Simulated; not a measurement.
## Converging the field response of a RbMgF3 (001), MgF2 faces film

Aim: a convergence study of the equivalent conductor thickness of a RbMgF3 (001), MgF2 faces film, with the cost of each setting.

Main program and level: unnamed code; plane-wave DFT, PBE, built-in PAW, in the first sound run; inputs show where later runs differ.

## (1) The structure

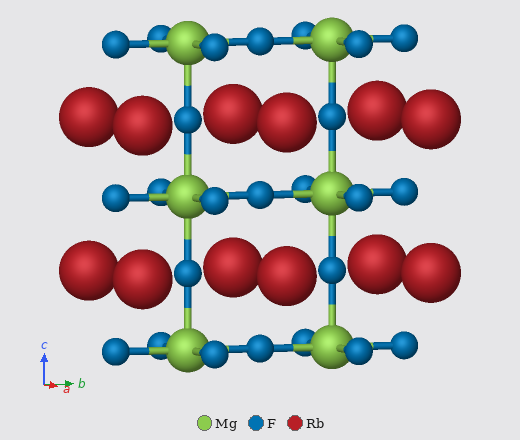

Start, viewed from the side, with the c axis up; magnesium green, fluorine blue, rubidium red. 1×2×1 cells are drawn. Some periodic images of atoms are drawn too.

The cell holds 13 atoms: 3 Mg, 8 F and 2 Rb. Its edges and angles: a = 4.060 Å, b = 4.060 Å, c = 26.120 Å, α = 90.0°, β = 90.0°, γ = 90.0°. It derives from RbMgF3 (perovskite RbMgF3). Vacuum lies along c.

## (2) Run, setting first choice

The first choice: the default cutoff of 420 eV, a 6×6×1 mesh, 18 Å of vacuum, 0.1 V/Å and a tight threshold. Each later run changes one input against this one; other functionals and files bring their own cutoffs.

File input.yaml:

```yaml
crystal:
  lattice:
    - [4.06, 0.0, 0.0]
    - [0.0, 4.06, 0.0]
    - [0.0, 0.0, 26.12]
  atoms:
    - { symbol: Mg, position: [0.5, 0.5, 0.3445635528] }
    - { symbol: F, position: [0.0, 0.5, 0.3445635528] }
    - { symbol: F, position: [0.5, 0.0, 0.3445635528] }
    - { symbol: Rb, position: [0.0, 0.0, 0.4222817764] }
    - { symbol: F, position: [0.5, 0.5, 0.4222817764] }
    - { symbol: Mg, position: [0.5, 0.5, 0.5] }
    - { symbol: F, position: [0.0, 0.5, 0.5] }
    - { symbol: F, position: [0.5, 0.0, 0.5] }
    - { symbol: Rb, position: [0.0, 0.0, 0.5777182236] }
    - { symbol: F, position: [0.5, 0.5, 0.5777182236] }
    - { symbol: Mg, position: [0.5, 0.5, 0.6554364472] }
    - { symbol: F, position: [0.0, 0.5, 0.6554364472] }
    - { symbol: F, position: [0.5, 0.0, 0.6554364472] }
kpoints:
  mp_grid: { grid: [6, 6, 1] }
hamiltonian:
  xc: pbe
scf:
  occupations: { method: fixed }
  convergence: { dr2_threshold: 1.0e-10 }
efield:
  axis: 3
  dipole_correction: true
  ramp_position: 0.97
  ramp_width: 0.06
  amplitude: 0.1
output:
  write_potential: true
  write_density: true
  volumetric_format: npy
```

Started as:

```sh
> dft run input.yaml --threads 4 --pin off --max-ram 6144MiB --backend cpu --events-out ev --progress --plain --runs-dir out
```

Numbers of over 12 decimals in the logs are rounded to 6 here.

The program printed:

```text
Engine: dft, x86_64-unknown-linux-gnu
Pseudopotentials: kind: paw
Pseudopotential: Mg, paw, valence charge 10, recommended cutoff 420 eV (normal), Mg.paw
Pseudopotential: F, paw, valence charge 7, recommended cutoff 420 eV (normal), F.paw
Pseudopotential: Rb, paw, valence charge 9, recommended cutoff 420 eV (normal), Rb.paw
Functional definition: PBE
  parameter kappa = 0.804
  parameter beta = 0.066725
  exchange = pbe_x(kappa = kappa, mu = beta*pi^2/3)
  correlation = pbe_c(beta = beta)
Crystal: 13 atoms, lattice volume = 430.552 Å³
Basis set: ecut = 420 eV, 8439 PW (Γ)
Bands: 65, of which v1, the nominal top of the filled ones, is band 52 counted from 1 (51 counted from 0)
Symmetry: 8 space group operations
k-points: 10 of 36
Non-local potential: Mg, projectors of the file, l = 0: 3, l = 1: 2, l = 2: 1
Non-local potential: F, projectors of the file, l = 0: 2, l = 1: 2, l = 2: 1
Non-local potential: Rb, projectors of the file, l = 0: 3, l = 1: 2, l = 2: 2
PAW form: soft (Blöchl's): semilocal exchange-correlation on the pseudo side does not see the compensation charge
PAW one-centre angular grid: Mg, 110 points (default); XC on 64 Gauss nodes
PAW one-centre angular grid: F, 110 points (default); XC on 64 Gauss nodes
PAW one-centre angular grid: Rb, 110 points (default); XC on 64 Gauss nodes
Initial density: superposition of atomic densities (neutral atoms: chi_scale 0, normalization atom, screened)
Initial wavefunctions: pseudopotential atomic-orbital guess
Functional: x = pbe(κ = 0.804, μ = 0.219515), c = pbe(β = 0.066725)
SCF iter   1: F=—  HF=-18799.694205 eV  |F-HF|=—  |Δ(HF+E_count)|=         —  Δρ=7.21e-2  dr2=2.24e1  ethr=3.10e-3  p=0.097 e·Å  D=4.06e-2 V/Å  ΔV_dip=-1.06 eV  dr2_dipole=1.80e-3  V_vac-E_F(+/−)=13.64/12.31 eV  ⟨swp⟩=5.4  Hψ=2310  notcnv=0  defer=104
efield: sawtooth ramp at fractional position 0.9700 (set: `efield.ramp_position`, or a place that a band, a saddle search or an elastic batch's reference lends), width 0.0600; the density the first Hamiltonian is built on has a dipole p = 0.097 e·Å; the dipole correction subtracts the counter field D = 4.06e-2 V/Å, which shifts the + side's vacuum level by -1.06 eV against the − side's; the planar-averaged density in the ramp window peaks in size at 5.1e-7 e/Å³
preconditioner: auto → Resta (q_TF=auto, 2.153 Å⁻¹)  ε∞=1.7  [insulator: Δε(μ)=8.651 eV  Ē_g=19.127 eV  n_scr=68 (ndim 8)  ℏωp=16.0 eV  f_vac=0.560  ε∞_Penn≈1.7  vacuum switching on, ρ_ref=2.7e-2 e/Å³]
SCF iter   2: F=—  HF=-18792.865763 eV  |F-HF|=—  |Δ(HF+E_count)|=    6.83e0  Δρ=3.50e-2  dr2=1.97e0  ethr=3.10e-3  p=0.066 e·Å  D=2.78e-2 V/Å  ΔV_dip=-0.73 eV  dr2_dipole=8.80e-5  V_vac-E_F(+/−)=8.60/6.93 eV  ⟨swp⟩=3.3  Hψ=1442  notcnv=0  defer=108  κ⁻¹=1.0e0(r=1)
SCF iter   3: F=—  HF=-18792.421987 eV  |F-HF|=—  |Δ(HF+E_count)|=   4.44e-1  Δρ=1.05e-2  dr2=4.04e-1  ethr=1.90e-3  p=0.061 e·Å  D=2.54e-2 V/Å  ΔV_dip=-0.66 eV  dr2_dipole=3.54e-5  V_vac-E_F(+/−)=8.53/6.80 eV  ⟨swp⟩=2.0  Hψ=1024  notcnv=0  defer=100  κ⁻¹=1.2e-2(r=2)
SCF iter   4: F=—  HF=-18792.384298 eV  |F-HF|=—  |Δ(HF+E_count)|=   3.77e-2  Δρ=1.69e-3  dr2=8.90e-3  ethr=3.89e-4  p=0.052 e·Å  D=2.18e-2 V/Å  ΔV_dip=-0.57 eV  dr2_dipole=5.52e-6  V_vac-E_F(+/−)=7.37/5.55 eV  ⟨swp⟩=2.4  Hψ=1042  notcnv=0  defer=107  κ⁻¹=3.6e-4(r=3)
SCF iter   5: F=—  HF=-18792.385228 eV  |F-HF|=—  |Δ(HF+E_count)|=   9.30e-4  Δρ=7.80e-4  dr2=1.42e-3  ethr=8.56e-6  p=0.054 e·Å  D=2.26e-2 V/Å  ΔV_dip=-0.59 eV  dr2_dipole=6.36e-8  V_vac-E_F(+/−)=7.48/5.68 eV  ⟨swp⟩=3.1  Hψ=999  notcnv=0  defer=110  κ⁻¹=2.0e-4(r=4)
SCF iter   6: F=—  HF=-18792.385932 eV  |F-HF|=—  |Δ(HF+E_count)|=   7.04e-4  Δρ=2.09e-4  dr2=1.25e-4  ethr=1.36e-6  p=0.054 e·Å  D=2.28e-2 V/Å  ΔV_dip=-0.60 eV  dr2_dipole=5.81e-8  V_vac-E_F(+/−)=7.48/5.69 eV  ⟨swp⟩=2.2  Hψ=938  notcnv=0  defer=110  κ⁻¹=5.0e-6(r=5)
SCF iter   7: F=—  HF=-18792.386016 eV  |F-HF|=—  |Δ(HF+E_count)|=   8.33e-5  Δρ=8.72e-5  dr2=1.97e-5  ethr=1.20e-7  p=0.054 e·Å  D=2.27e-2 V/Å  ΔV_dip=-0.59 eV  dr2_dipole=4.92e-9  V_vac-E_F(+/−)=7.46/5.66 eV  ⟨swp⟩=2.0  Hψ=965  notcnv=0  defer=108  κ⁻¹=4.0e-7(r=6)
SCF iter   8: F=—  HF=-18792.386029 eV  |F-HF|=—  |Δ(HF+E_count)|=   1.37e-5  Δρ=1.78e-5  dr2=1.18e-6  ethr=1.89e-8  p=0.054 e·Å  D=2.28e-2 V/Å  ΔV_dip=-0.59 eV  dr2_dipole=1.60e-10  V_vac-E_F(+/−)=7.46/5.67 eV  ⟨swp⟩=2.0  Hψ=893  notcnv=0  defer=97  κ⁻¹=4.4e-8(r=7)
SCF iter   9: F=—  HF=-18792.386256 eV  |F-HF|=—  |Δ(HF+E_count)|=   2.27e-4  Δρ=5.74e-6  dr2=9.59e-8  ethr=1.13e-9  p=0.054 e·Å  D=2.28e-2 V/Å  ΔV_dip=-0.59 eV  dr2_dipole=2.42e-11  V_vac-E_F(+/−)=7.46/5.67 eV  ⟨swp⟩=2.0  Hψ=1014  notcnv=0  defer=86  κ⁻¹=4.9e-9(r=8)
SCF iter  10: F=—  HF=-18792.386256 eV  |F-HF|=—  |Δ(HF+E_count)|=   4.19e-8  Δρ=1.46e-6  dr2=6.65e-9  ethr=9.22e-11  p=0.054 e·Å  D=2.28e-2 V/Å  ΔV_dip=-0.59 eV  dr2_dipole=1.46e-14  V_vac-E_F(+/−)=7.46/5.67 eV  ⟨swp⟩=2.0  Hψ=909  notcnv=0  defer=86  κ⁻¹=5.2e-9(r=8)
SCF iter  11: F=—  HF=-18792.386256 eV  |F-HF|=—  |Δ(HF+E_count)|=   7.45e-9  Δρ=4.38e-7  dr2=4.47e-10  ethr=6.39e-12  p=0.054 e·Å  D=2.28e-2 V/Å  ΔV_dip=-0.59 eV  dr2_dipole=6.20e-15  V_vac-E_F(+/−)=7.46/5.67 eV  ⟨swp⟩=2.0  Hψ=980  notcnv=0  defer=86  κ⁻¹=7.4e-9(r=8)
SCF iter  12: F=-18792.386256 eV  HF=-18792.386256 eV  |F-HF|=2.18e-11  |Δ(HF+E_count)|=  2.04e-10  Δρ=1.40e-7  dr2=3.76e-11  ethr=1.00e-12  p=0.054 e·Å  D=2.28e-2 V/Å  ΔV_dip=-0.59 eV  dr2_dipole=4.95e-15  V_vac-E_F(+/−)=7.46/5.67 eV  ⟨swp⟩=15.7  Hψ=3320  notcnv=0
SCF 1 converged in 12 iterations: F = -18792.386256 eV  dr2 = 3.76e-11
  greatest PAW one-centre occupation: 1.000 electrons in one spin orbital (limit 2), on the Mg atom at site 5 (counted from 0), in its partial waves of l = 0
WARN: The output density's exchange-correlation potential varies sharply where the density is thin. Do not read a vacuum level from v_tot or v_xc, or from such a field of the output density. On a cell that repeats whose density bears no net charge and no dipole along the vacuum's axis use v_es (v_loc + v_h of the components); under efield.dipole_correction with no amplitude use v_es + v_field, which holds any externa [...]
SCF converged after 12 iterations
Stability not checked: this state was not tested for a lower state beside it, because the mixer in use, unlike msr1, does not test its closes by its own steps (another_mixer; see scf.mixing.algorithm and scf.lower_state_search)
Free energy (F): -18792.386256 eV
Harris-Foulkes:  -18792.386256 eV  (|F-HF|=2.18e-11)
Internal energy: -18792.386256 eV  (E = F + TS)
E sigma→0 (E₀):  -18792.386256 eV
Fermi energy:    -2.718014 eV
Dipole field:    D = 0.022766 V/Å  (p = 0.054168 e·Å, saw-weighted, corrected)
Work function:   not extracted (applied field tilts the vacuum); planar V_es + V_field profile in the machine report
Levels:          The Fermi level and band energies are counted from a zero that moves with the ramp; work functions are not
--- Per-component energies (eV) ---
  E_band       = -1967.078963
  E_kinetic    = 2278.894815
  E_local      = -104261.930387  (includes V_loc(G=0)·N_el)
  E_nonlocal   = 1218.998437
  E_hartree    = 50350.042221
  E_xc         = -994.535944
  E_vxc        = -1214.546935  (∫ρ·V_xc dr)
  E_paw        = -7718.890624  (= ΣΔE_a)
  E_vpaw       = -688.592207  (= ΣTr[D̂ρ^β])
  E_aug_tail   = 0.016841  (compensation charges beyond the density's cutoff)
  E_efield     = -0.004800  (sawtooth field / dipole correction)
  E_vefield    = -0.004184  (∫n·V_field dr)
  E_ewald      = 40335.023185
  E_smearing   = -0.000000  (= −TS)
  E_closure    = -0.000000  (closes the sum)
  Σ components = -18792.386256   (vs F -18792.386256, Δ=0.00e0)
--- Band table (eV; the first three rows and the last of 10) ---
  k-point 0: bands = [... 48 lower, -3.3528, -3.3528, -3.1354, -3.1354, 2.3635, 2.9731, 3.6042, 4.6629, ... 9 higher]
  k-point 1: bands = [... 48 lower, -3.4270, -3.3466, -3.2161, -3.2094, 2.6373, 3.2580, 3.8684, 4.9488, ... 9 higher]
  k-point 2: bands = [... 48 lower, -3.4981, -3.3854, -3.3141, -3.2066, 3.3676, 3.9964, 4.6265, 5.6909, ... 9 higher]
  k-point 9: bands = [... 48 lower, -3.1517, -3.0836, -3.0523, -2.7180, 5.3553, 5.9080, 6.9768, 6.9768, ... 9 higher]
```

It took 12 s on 4 threads of AMD EPYC 7R43, shared host; peak memory 0.99 GiB; 40 s of CPU time.

This step gave:

```
gap on the k-mesh                       : 5.082 eV
dipole along the normal                 : 0.05417 e·Å
equivalent conductor thickness p/(ε₀AE) : 5.946 Å
```

Running mean over 4.06 Å of the planar mean, with the applied field; the ramp of the sawtooth is left out. The electron's electrostatic potential energy less the highest filled level by z:

| z (Å) | electron's electrostatic potential energy less the highest filled level (eV) |
| --- | --- |
| 4 | 5.99 |
| 6 | 6.12 |
| 8 | 2.85 |
| 10 | -1.31 |
| 12 | -1.36 |
| 14 | -1.27 |
| 16 | -1.07 |
| 18 | 3.27 |
| 20 | 6.89 |
| 22 | 7.20 |

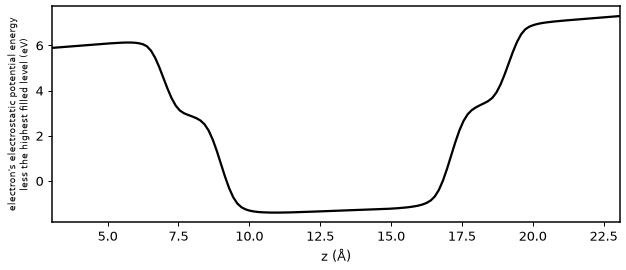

Electron's electrostatic potential energy less the highest filled level against z.

The dipole corresponds to a conductor 5.946 Å thick.

## (3) Run, box 26.1 Å

input.yaml: that of step 2 with these lines changed.

```diff
@@ -32,2 +32,4 @@
   amplitude: 0.1
+basis:
+  ecutwfc: "250 eV"
 output:
```

The program printed:

```text
Warning: basis.ecutwfc = 250 eV is below the records' recommended 420 eV, and the density's cutoff is lower with it unless basis.ecutrho_ratio is high enough to keep the records' density cutoff: compare with a run at a higher cutoff
[...]
k-point 0: bands = [... 48 lower, -3.5823, -3.5742, -3.3440, -3.3440, 2.2364, 2.8607, 3.2008, 4.3262, ... 9 higher]
  k-point 1: bands = [... 48 lower, -3.6142, -3.4911, -3.4119, -3.3842, 2.5132, 3.1511, 3.4662, 4.5987, ... 9 higher]
  k-point 2: bands = [... 48 lower, -3.6209, -3.5381, -3.4888, -3.3715, 3.2511, 3.8977, 4.2256, 5.3479, ... 9 higher]
  k-point 9: bands = [... 48 lower, -3.3383, -3.3048, -3.2583, -2.9224, 5.2852, 5.8424, 6.8556, 6.8556, ... 9 higher]
[key lines of the parts left out:]
SCF converged after 12 iterations
Free energy (F): -18768.728961 eV
Fermi energy:    -2.922432 eV
Dipole field:    D = 0.022684 V/Å  (p = 0.053973 e·Å, saw-weighted, corrected)
```

It took 4.9 s on 4 threads; peak memory 0.62 GiB; 18 s of CPU time.

The dipole corresponds to a conductor 5.925 Å thick, -0.36 % from the first choice, at 0.46 times its CPU time.

## (4) Single point, box 26.1 Å

input.yaml: that of step 3 with these lines changed.

```diff
@@ -33,3 +33,3 @@
 basis:
-  ecutwfc: "250 eV"
+  ecutwfc: "330 eV"
 output:
```

The program printed:

```text
[...]
Crystal: 13 atoms, lattice volume = 430.552 Å³
Basis set: ecut = 330 eV, 5813 PW (Γ)
Bands: 65, of which v1, the nominal top of the filled ones, is band 52 counted from 1 (51 counted from 0)
Symmetry: 8 space group operations
k-points: 10 of 36
[...]
k-point 0: bands = [... 48 lower, -3.3701, -3.3701, -3.1511, -3.1511, 2.3496, 2.9639, 3.4643, 4.5674, ... 9 higher]
  k-point 1: bands = [... 48 lower, -3.4406, -3.3632, -3.2296, -3.2222, 2.6230, 3.2488, 3.7277, 4.8445, ... 9 higher]
  k-point 2: bands = [... 48 lower, -3.5100, -3.3931, -3.3252, -3.2213, 3.3545, 3.9881, 4.4857, 5.5876, ... 9 higher]
  k-point 9: bands = [... 48 lower, -3.1674, -3.0941, -3.0645, -2.7282, 5.3486, 5.9019, 6.9666, 6.9666, ... 9 higher]
[key lines of the parts left out:]
SCF converged after 12 iterations
Free energy (F): -18790.476965 eV
Fermi energy:    -2.728231 eV
Dipole field:    D = 0.022741 V/Å  (p = 0.054109 e·Å, saw-weighted, corrected)
```

Run time: 7.2 s. Hardware: 4 threads; peak memory 0.77 GiB.

The dipole corresponds to a conductor 5.940 Å thick, -0.11 % from the first choice, at 0.68 times its CPU time.

## (5) Run, box 26.1 Å (run 2)

input.yaml: that of step 4 with these lines changed.

```diff
@@ -33,3 +33,3 @@
 basis:
-  ecutwfc: "330 eV"
+  ecutwfc: "600 eV"
 output:
```

The program printed:

```text
[...]
Crystal: 13 atoms, lattice volume = 430.552 Å³
Basis set: ecut = 600 eV, 14389 PW (Γ)
Bands: 65, of which v1, the nominal top of the filled ones, is band 52 counted from 1 (51 counted from 0)
Symmetry: 8 space group operations
k-points: 10 of 36
[...]
k-point 0: bands = [... 48 lower, -3.3516, -3.3516, -3.1342, -3.1342, 2.3661, 2.9751, 3.6035, 4.6634, ... 9 higher]
  k-point 1: bands = [... 48 lower, -3.4259, -3.3459, -3.2151, -3.2084, 2.6400, 3.2602, 3.8677, 4.9495, ... 9 higher]
  k-point 2: bands = [... 48 lower, -3.4974, -3.3847, -3.3133, -3.2061, 3.3706, 3.9989, 4.6258, 5.6917, ... 9 higher]
  k-point 9: bands = [... 48 lower, -3.1511, -3.0828, -3.0512, -2.7173, 5.3578, 5.9101, 6.9780, 6.9780, ... 9 higher]
[key lines of the parts left out:]
SCF converged after 12 iterations
Free energy (F): -18792.426934 eV
Fermi energy:    -2.717259 eV
Dipole field:    D = 0.022768 V/Å  (p = 0.054175 e·Å, saw-weighted, corrected)
```

Run time: 17 s. Hardware: 4 threads; peak memory 1.5 GiB; 67 s of CPU time.

The dipole corresponds to a conductor 5.947 Å thick, +0.01 % from the first choice, at 1.7 times its CPU time.

## (6) Run, box 26.1 Å (run 3)

input.yaml: that of step 5 with these lines changed.

```diff
@@ -20,3 +20,3 @@
 kpoints:
-  mp_grid: { grid: [6, 6, 1] }
+  mp_grid: { grid: [1, 1, 1] }
 hamiltonian:
@@ -32,4 +32,2 @@
   amplitude: 0.1
-basis:
-  ecutwfc: "600 eV"
 output:
```

The program printed:

```text
[...]
Crystal: 13 atoms, lattice volume = 430.552 Å³
Basis set: ecut = 420 eV, 8439 PW (Γ)
Bands: 65, of which v1, the nominal top of the filled ones, is band 52 counted from 1 (51 counted from 0)
Symmetry: 8 space group operations
k-points: 1
[...]
Internal energy: -18788.355085 eV  (E = F + TS)
E sigma→0 (E₀):  -18788.355085 eV
Fermi energy:    -2.973383 eV
Dipole field:    D = 0.024404 V/Å  (p = 0.058066 e·Å, saw-weighted, corrected)
Work function:   not extracted (applied field tilts the vacuum); planar V_es + V_field profile in the machine report
[...]
--- Band table (eV) ---
  k-point 0: bands = [... 48 lower, -3.1981, -3.1981, -2.9734, -2.9734, 2.3526, 2.9362, 3.6393, 4.6741, ... 9 higher]
[key lines of the parts left out:]
SCF converged after 12 iterations
Free energy (F): -18788.355085 eV
```

Run time: 1.7 s. Hardware: 4 threads; peak memory 0.46 GiB.

The dipole corresponds to a conductor 6.374 Å thick, +7.20 % from the first choice, at 0.13 times its CPU time.

## (7) Single point, box 26.1 Å (run 2)

input.yaml: that of step 6 with these lines changed.

```diff
@@ -20,3 +20,3 @@
 kpoints:
-  mp_grid: { grid: [1, 1, 1] }
+  mp_grid: { grid: [2, 2, 1] }
 hamiltonian:
```

The program printed:

```text
[...]
Crystal: 13 atoms, lattice volume = 430.552 Å³
Basis set: ecut = 420 eV, 8439 PW (Γ)
Bands: 65, of which v1, the nominal top of the filled ones, is band 52 counted from 1 (51 counted from 0)
Symmetry: 8 space group operations
k-points: 3 of 4
[...]
--- Band table (eV) ---
  k-point 0: bands = [... 48 lower, -3.3469, -3.3469, -3.1288, -3.1288, 2.3643, 2.9734, 3.6041, 4.6633, ... 9 higher]
  k-point 1: bands = [... 48 lower, -3.5166, -3.5062, -3.3808, -3.1436, 4.1085, 4.6982, 5.1699, 5.8416, ... 9 higher]
  k-point 2: bands = [... 48 lower, -3.1457, -3.0761, -3.0479, -2.7112, 5.3564, 5.9084, 6.9781, 6.9781, ... 9 higher]
[key lines of the parts left out:]
SCF converged after 12 iterations
Free energy (F): -18792.359068 eV
Fermi energy:    -2.711250 eV
Dipole field:    D = 0.022799 V/Å  (p = 0.054248 e·Å, saw-weighted, corrected)
```

The job ended after 2.7 s (4 threads; peak memory 0.72 GiB).

The dipole corresponds to a conductor 5.955 Å thick, +0.15 % from the first choice, at 0.24 times its CPU time.

## (8) Run, box 26.1 Å (run 4)

input.yaml: that of step 7 with these lines changed.

```diff
@@ -20,3 +20,3 @@
 kpoints:
-  mp_grid: { grid: [2, 2, 1] }
+  mp_grid: { grid: [3, 3, 1] }
 hamiltonian:
```

The program printed:

```text
[...]
Crystal: 13 atoms, lattice volume = 430.552 Å³
Basis set: ecut = 420 eV, 8439 PW (Γ)
Bands: 65, of which v1, the nominal top of the filled ones, is band 52 counted from 1 (51 counted from 0)
Symmetry: 8 space group operations
k-points: 3 of 9
[...]
--- Band table (eV) ---
  k-point 0: bands = [... 48 lower, -3.3524, -3.3524, -3.1350, -3.1350, 2.3636, 2.9732, 3.6043, 4.6630, ... 9 higher]
  k-point 1: bands = [... 48 lower, -3.4977, -3.3850, -3.3137, -3.2062, 3.3677, 3.9965, 4.6266, 5.6910, ... 9 higher]
  k-point 2: bands = [... 48 lower, -3.2721, -3.2176, -3.1793, -2.8970, 4.2363, 4.8499, 5.6054, 6.5886, ... 9 higher]
[key lines of the parts left out:]
SCF converged after 12 iterations
Free energy (F): -18792.385208 eV
Fermi energy:    -2.897044 eV
Dipole field:    D = 0.022766 V/Å  (p = 0.054168 e·Å, saw-weighted, corrected)
```

Elapsed: 3.4 s, on 4 threads; peak memory 0.72 GiB.

The dipole corresponds to a conductor 5.946 Å thick, -0.00 % from the first choice, at 0.31 times its CPU time.

## (9) Run, box 26.1 Å (run 5)

input.yaml: that of step 8 with these lines changed.

```diff
@@ -20,3 +20,3 @@
 kpoints:
-  mp_grid: { grid: [3, 3, 1] }
+  mp_grid: { grid: [12, 12, 1] }
 hamiltonian:
```

The program printed:

```text
[...]
Crystal: 13 atoms, lattice volume = 430.552 Å³
Basis set: ecut = 420 eV, 8439 PW (Γ)
Bands: 65, of which v1, the nominal top of the filled ones, is band 52 counted from 1 (51 counted from 0)
Symmetry: 8 space group operations
k-points: 28 of 144
[...]
k-point 0: bands = [... 48 lower, -3.3528, -3.3528, -3.1354, -3.1354, 2.3635, 2.9731, 3.6041, 4.6628, ... 9 higher]
  k-point 1: bands = [... 48 lower, -3.3721, -3.3550, -3.1663, -3.1546, 2.4339, 3.0468, 3.6708, 4.7370, ... 9 higher]
  k-point 2: bands = [... 48 lower, -3.4270, -3.3466, -3.2161, -3.2094, 2.6373, 3.2580, 3.8683, 4.9487, ... 9 higher]
  k-point 27: bands = [... 48 lower, -3.1517, -3.0836, -3.0523, -2.7180, 5.3553, 5.9080, 6.9768, 6.9768, ... 9 higher]
[key lines of the parts left out:]
SCF converged after 12 iterations
Free energy (F): -18792.386193 eV
Fermi energy:    -2.718015 eV
Dipole field:    D = 0.022766 V/Å  (p = 0.054168 e·Å, saw-weighted, corrected)
```

Wall time 31 s (4 threads); peak memory 1.4 GiB; 2 min of CPU time.

The dipole corresponds to a conductor 5.946 Å thick, -0.00 % from the first choice, at 3.0 times its CPU time.

(Continued in part 2 of 3.)

[Logs are printed without paths, hosts, clocks, repeated set-up lines and the standing remarks that a program may print on its own settings, such as how far it seeks lower states.]

[Hosts, paths, dates, database ids (printed as entryN), source tags and the programs' standing remarks are cut or masked in the printed files.]

[Maps of the electrostatic potential energy from the program leave out the sawtooth potential of an applied field or a dipole correction, so their vacuum need not be flat; planar profiles and work functions include it.]
